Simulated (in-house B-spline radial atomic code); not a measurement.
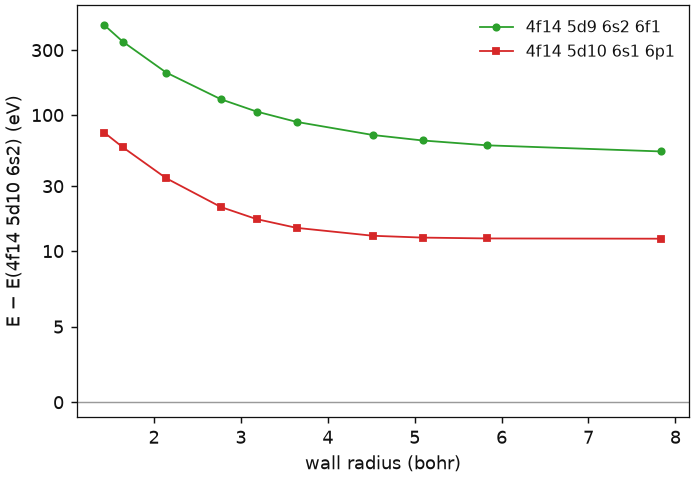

The bismuth ion Bi³⁺; electrons: [Xe] 4f14 5d10 6s2. It is put inside a hard spherical wall of varying radius. Level of theory: scalar-relativistic (spin-free one-electron X2C) PBE, spherical fractional occupations, Fermi nucleus, hard spherical wall, basis-set limit. Computed with an in-house B-spline radial code. The runs are spin-unpolarised. The plot shows the energy of other fillings against the starting one at the same radius, on a scale that is linear within ±10 eV and logarithmic beyond.

**Which of the fillings is lower at each radius?**

Against 4f14 5d10 6s2: 4f14 5d9 6s2 6f1 lies 54.0 eV above it at 7.84 bohr and never crosses it, ending at 457.2 eV at 1.43 bohr; 4f14 5d10 6s1 6p1 lies 12.3 eV above it at 7.84 bohr and never crosses it, ending at 74.1 eV at 1.43 bohr. At the tightest wall the lowest of the fillings run is 4f14 5d10 6s2; others weren't tried.

Timing: 30 timed runs behind this took 0.09 to 0.14 s of wall time each (median 0.11 s), on one thread (processor not recorded).
